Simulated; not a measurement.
```sh
dft run in.yaml --threads 2 --pin off --events-out ev --progress --plain --max-ram 4352MiB
```

```yaml
crystal:
  periodic: [false, false, false]
  atoms:
    - {symbol: C, position_ang: [0.629535, 0.924517, 0.243989]}
    - {symbol: C, position_ang: [-0.266685, -0.080594, -0.298334]}
    - {symbol: B, position_ang: [-1.067970, -0.984682, -0.783675]}
    - {symbol: Cl, position_ang: [-2.303431, -2.058568, -1.375878]}
    - {symbol: H, position_ang: [0.576188, 1.871495, -0.304662]}
    - {symbol: H, position_ang: [0.423606, 1.137670, 1.298997]}
    - {symbol: H, position_ang: [1.669824, 0.582357, 0.187810]}
    - {symbol: H, position_ang: [-1.726711, -3.141394, -1.885458]}
basis:
  gaussian: {orbitals: def2-TZVPP}
hamiltonian: {xc: pbe0, dispersion: d4}
output: {orbitals: {seedname: orbitals}}
```

Work out the structure from the coordinates.

It has 8 atoms: 2 carbon, 4 hydrogen, 1 boron and 1 chlorine (C₂H₄BCl). Coordination: 1 C tetrahedral; 1 C linear; 1 B linear; 1 Cl bent.

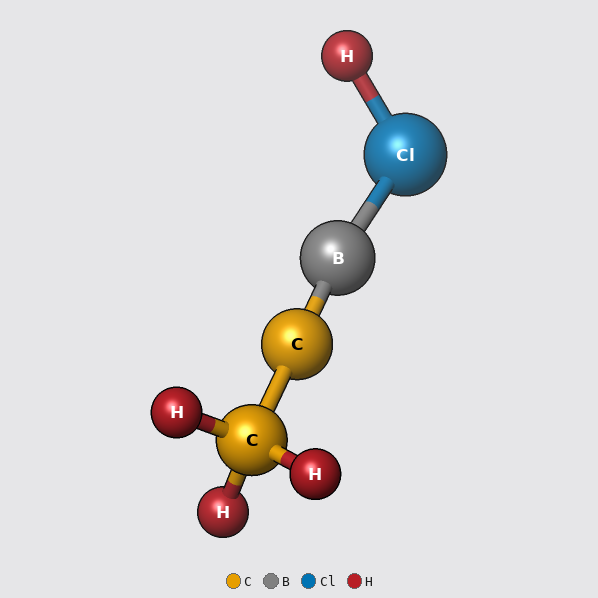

The PBE0-D4/def2-TZVPP run behind this (8 atoms in its input) took 2.8 s (wall time) on 2 threads of Arm Neoverse V1. The host was shared, so the time is rough. The program was a development build.
